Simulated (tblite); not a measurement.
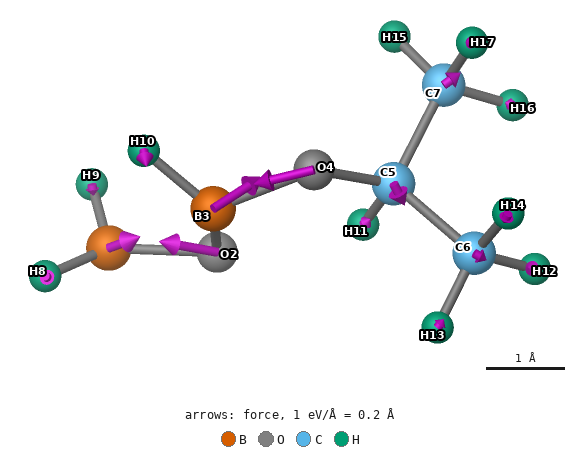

Starting geometry of C3H10B2O2 with the computed forces as purple arrows. The picture is a ball-and-stick view, seen at a tilt.

Method: tblite 0.8.0, GFN2-xTB geometry optimisation, gas phase. 

> What follows when this structure is relaxed?

It isn't relaxed: the largest force vector, on B atoms, is 4.34 eV/Å. The final displacements follow the starting forces only in part (cosine between the two patterns 0.34). Over 111 geometry steps the energy falls by 229.3 kJ/mol. The atom that moves furthest after the best rigid fit is an H atom (1.57 Å). Largest moves by element: H 1.57 Å, O 1.05 Å, B 0.61 Å, C 0.16 Å. Near-neighbour distances that change, for instance: B–O 1.485 → 1.299 Å, B–O 1.477 → 1.323 Å, B–O 1.482 → 1.347 Å, C–O 1.383 → 1.421 Å. Bond angles that change, for instance: B–O–B 104.8° → 174.9°, B–O–C 113.5° → 124.5°, O–B–O 113.7° → 123.8°.

Run time: the GFN2-xTB geometry optimisation behind this (17 atoms in its input) took 0.94 s on one thread of Arm Neoverse N1, with a peak memory of 0.18 GiB. The host was shared with other jobs, which can slow a run.
